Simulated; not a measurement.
**BF3H2: density, localisation and related maps**

```xyz
6

H    -0.1560    0.0961   -1.8629
H     0.2964   -0.5134   -1.9158
F    -0.5733   -1.0701    1.1654
B    -0.0344    0.1031    0.9405
F    -0.7914    1.1174    0.5969
F     1.2588    0.2669    1.0759
```

At this geometry the atoms fall into two loosely joined parts.

Theory: RKS PBE0/def2-SVP.

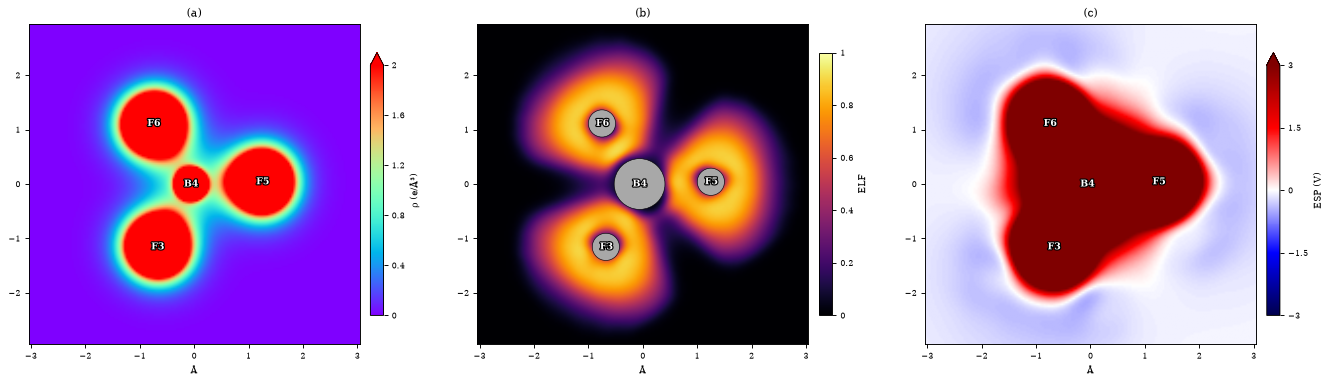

Figure 1. (a) total electron density; (b) electron localisation function; (c) electrostatic potential on the plane of atoms F5, B4 and F6. Grey discs cover the atomic cores in the ELF map.

> Interpret the plot.

The plane passes through F and B nuclei. B–F (1.31 Å): ρ at the midpoint is about 2.3 e/Å³; the ELF peaks at about 0.90 between the atoms: a polar covalent bond. The ELF also peaks beside F3, F5 and F6, away from the bonds: lone-pair regions. In this plane, outside the dense part of the molecule, the potential is most negative (−0.5 V) near F3 and F6.

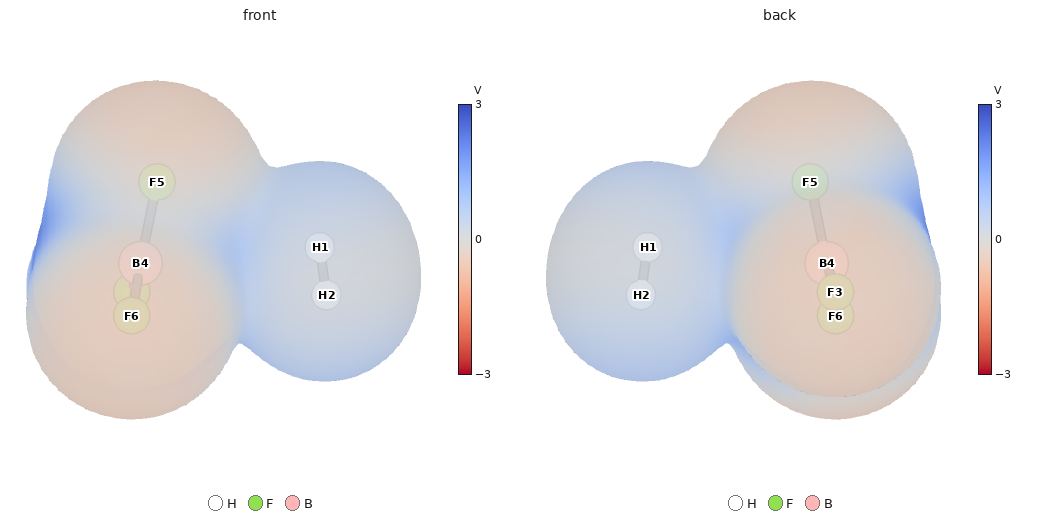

Figure 2. The molecular electrostatic potential painted on the density surface at 0.001 e/bohr³, seen from the front and from behind; red is negative and blue positive.

> Where is the surface potential most negative and most positive?

The most negative region (about −0.4 V) lies over F3, F5 and F6, the most positive (about +2.0 V) over B4.

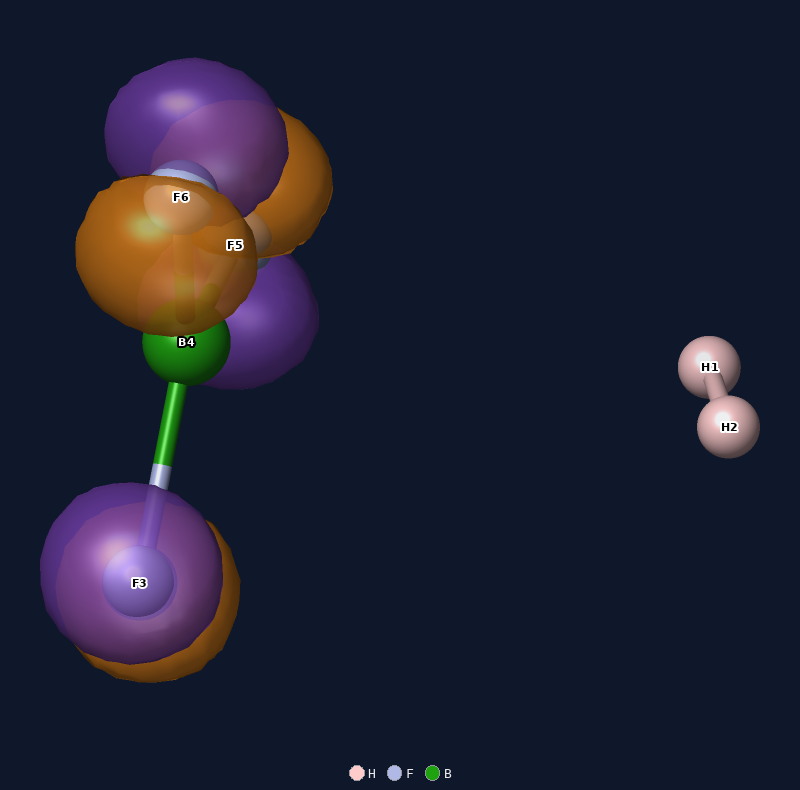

Figure 3. The HOMO at ±0.3 Å⁻³ᐟ² (orange and purple are the two phases), seen at an oblique angle.

> Where does this orbital lie, and at what energy?

It lies mainly on F3 (about 30 %), F6 (about 30 %) and F5 (about 30 %); largely a combination of lone pairs on F3, F6 and F5. Its energy is −11.95 eV.

Cost: the PBE0/def2-SVP relaxation behind this (6 atoms in its input) took 40 s (wall time) on one thread of Arm Neoverse V2, with a peak memory of 0.11 GiB. The command was `dft run input.yaml --threads 1 --pin off --max-ram 2048MiB --backend cpu --events-out ev --progress --plain --runs-dir out`. The host was shared, so the time is rough. The program was a development build.
